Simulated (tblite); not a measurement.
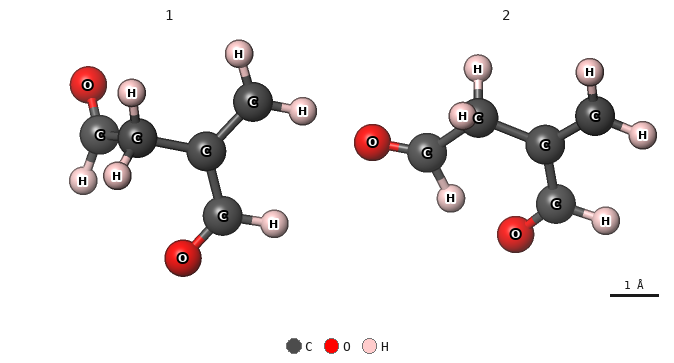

Two geometries of C5H6O2 (charge +1, multiplicity 2), drawn at one scale. One is the start of a relaxation, the other its converged end. The picture is a ball-and-stick view, seen at a tilt.

Method: tblite 0.8.0, GFN2-xTB geometry optimisation, gas phase. 

Question: Which one is relaxed?

Answer: Structure 2 is the relaxed one. The largest move after the best rigid fit is that of an O atom, 1.77 Å. Largest moves by element: O 1.77 Å, H 1.34 Å, C 0.53 Å. Some distances before and after: C–C 1.431 → 1.340 Å, C–H 1.096 → 1.180 Å, C–O 1.224 → 1.172 Å, C–C 1.512 → 1.495 Å. Among the angles between lasting bonds that change: C–C–O 123.3° → 132.5°, C–C–C 108.5° → 117.5°, C–C–H 115.7° → 107.0°. Groups turn about C–C by about 85°, C–C by about 70°. Over 90 geometry steps the energy falls by 76.5 kJ/mol.

The GFN2-xTB geometry optimisation behind this (13 atoms in its input) took 1.3 s on one thread of Intel Xeon at 2.5 GHz, with a peak memory of 0.18 GiB. The host was shared with other jobs.
